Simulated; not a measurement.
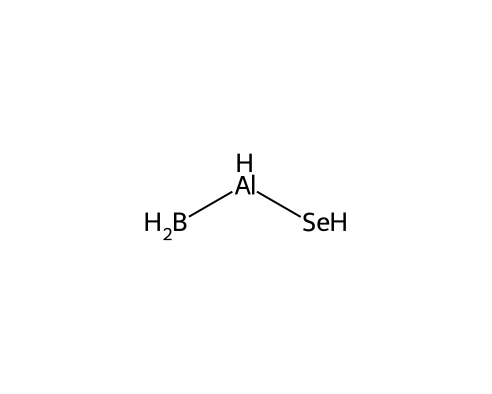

The drawing above gives the connectivity. The geometry was computed by an optimisation with PBE0-D4/def2-TZVP. No frequency run is at hand to confirm it as a minimum.

What does the molecule look like in three dimensions?

It has 7 atoms: 1 aluminium, 1 boron, 4 hydrogen and 1 selenium (AlBH₄Se). Its SMILES string is `[BH2][AlH][SeH]`. Among its groups: B–H bond. The point group is Cs. Coordination: 1 B trigonal planar; 1 Al trigonal planar; 1 Se bent.

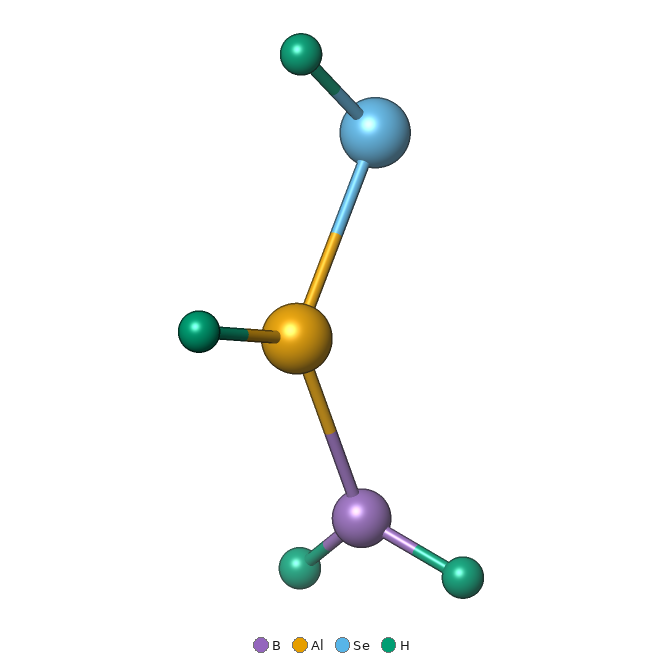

The PBE0-D4/def2-TZVP relaxation behind this (7 atoms in its input) took 29 s (wall time) on 2 threads of Intel Xeon 6975P-C. The host was shared with other jobs. The program was a development build.
